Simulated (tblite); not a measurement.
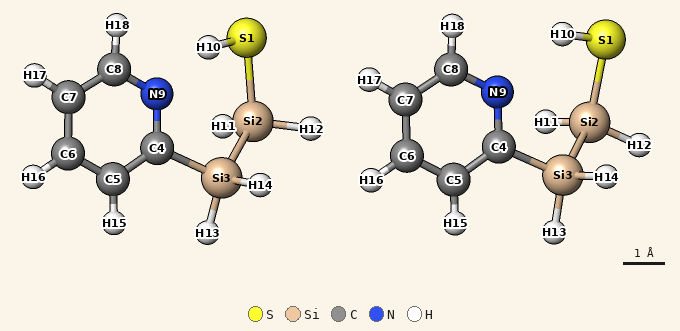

Two geometries of C5H9NSSi2, drawn at one scale. One is the start of a relaxation, the other its converged end. The picture is a ball-and-stick view, seen at a tilt.

Level of theory: GFN2-xTB geometry optimisation, gas phase in tblite 0.8.0. 

### Which geometry has the lower energy?

The left one is the relaxed one. Over 114 geometry steps the energy falls by 4.15 kcal/mol. The largest move after the best rigid fit is that of H12, 0.58 Å. Largest moves by element: H 0.58 Å, S 0.47 Å, Si 0.15 Å, N 0.14 Å, C 0.13 Å. Near-neighbour distances that change, for instance: Si3–C4 1.849 → 1.900 Å, C8–N9 1.357 → 1.321 Å, Si2–H11 1.499 → 1.466 Å, Si2–H12 1.483 → 1.461 Å. Bond angles that change, for instance: C4–Si3–H14 110.8° → 106.2°, S1–Si2–H12 108.5° → 104.2°, Si3–Si2–H11 110.2° → 114.3°. Among other motions, torsion angles change about S1–Si2 by about 20°, Si2–Si3 by about 20°.

The GFN2-xTB geometry optimisation behind this (18 atoms in its input) needed 2 s of wall time on one thread of Arm Neoverse N1, with a peak memory of 0.18 GiB. The host was shared with other jobs.
